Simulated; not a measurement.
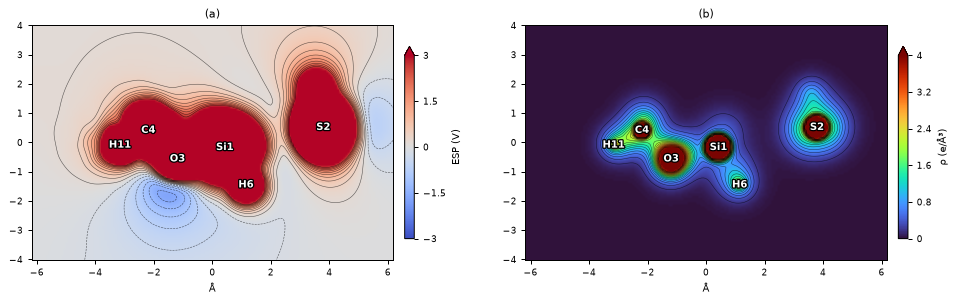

Figure. CH6OSi···H2S. (a) electrostatic potential; (b) electron density on the plane of atoms Si1, O3 and C4.

The product side of a reaction path; geometry: PBE0-D4/def2-TZVP.

Method: RKS PBE0-D4/def2-TZVPP.

```yaml
atoms:
  - { symbol: Si, position_ang: [-0.1587, -0.2671, -0.4268] }
  - { symbol: S, position_ang: [0.2005, -3.2942, 1.1728] }
  - { symbol: O, position_ang: [-0.3706, 1.1471, -1.2456] }
  - { symbol: C, position_ang: [0.1701, 2.3616, -0.7876] }
  - { symbol: H, position_ang: [1.2943, -0.5670, -0.3006] }
  - { symbol: H, position_ang: [-0.8612, -1.2953, -1.2242] }
  - { symbol: H, position_ang: [0.6049, -2.7065, 2.3090] }
  - { symbol: H, position_ang: [-0.7413, -0.1491, 0.9398] }
  - { symbol: H, position_ang: [-1.0773, -3.3280, 1.5803] }
  - { symbol: H, position_ang: [1.2639, 2.3155, -0.7164] }
  - { symbol: H, position_ang: [-0.0952, 3.1474, -1.4972] }
  - { symbol: H, position_ang: [-0.2296, 2.6357, 0.1966] }
```

Describe what can be read from this map.

The plane passes through Si, S, O, C and H nuclei.
Si1···S2 (3.44 Å): the density falls to about 0.06 e/Å³ on the way.
C–O (1.41 Å): ρ is about 2 e/Å³ halfway, with its minimum of 1.7 e/Å³ about 0.5 Å from C.
Si–O (1.65 Å): ρ is about 1.2 e/Å³ halfway.
C–H (1.09 Å): the density is about 2.1 e/Å³ at the midpoint.
Si–H (1.48 Å): ρ is about 0.83 e/Å³ halfway.
Outside the dense part of the complex the potential is most negative (−1.7 V) near O3.

Run time: a run of the PBE0-D4/def2-TZVPP calculation behind this (12 atoms in its input) took 3.5 s of wall time on 4 threads of Arm Neoverse V1. Command: `dft run in.yaml --threads 4 --pin off --events-out ev --progress --plain --max-ram 9574MiB`. The host was shared, and the program was a development build.
